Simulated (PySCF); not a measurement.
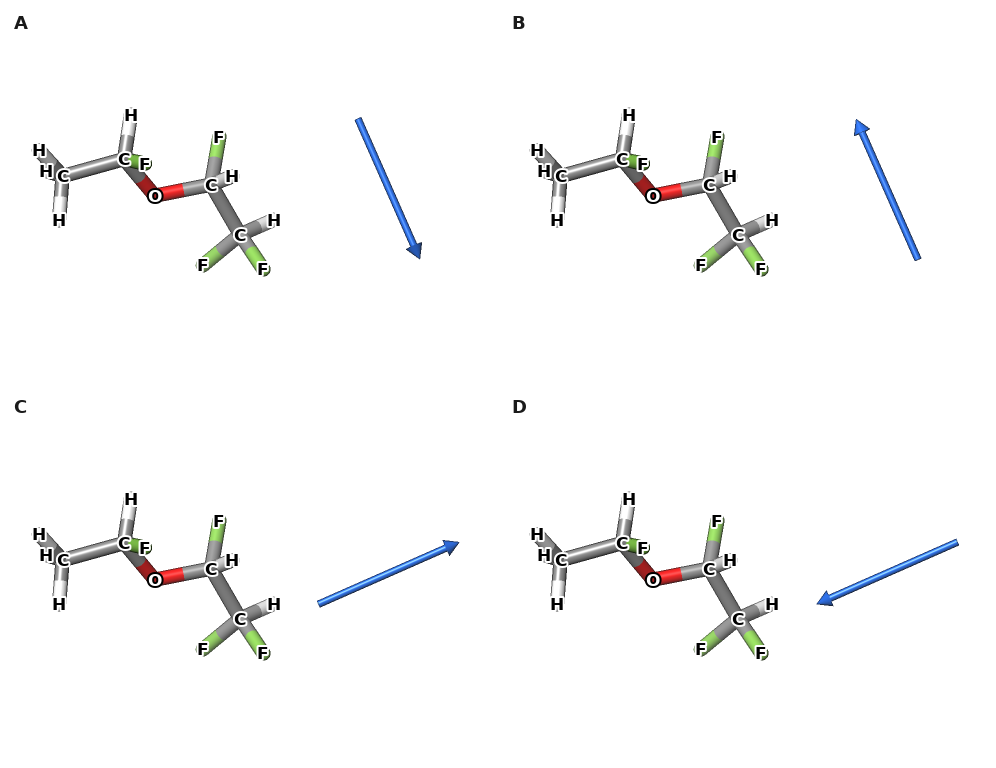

The same molecule four times, each with an arrow. Geometry: an image of a reaction path computed with GFN2-xTB, not a minimum. Method: PBE0/pcSseg-1, gas phase (PySCF 2.14.0).

### Which arrow points along the dipole moment, from the negative to the positive end?

B. The dipole moment is 1.68 D.

Cost: the PBE0/pcSseg-1 NMR shielding run behind this (15 atoms in its input) took 24 s (wall time) on one thread (processor not recorded).
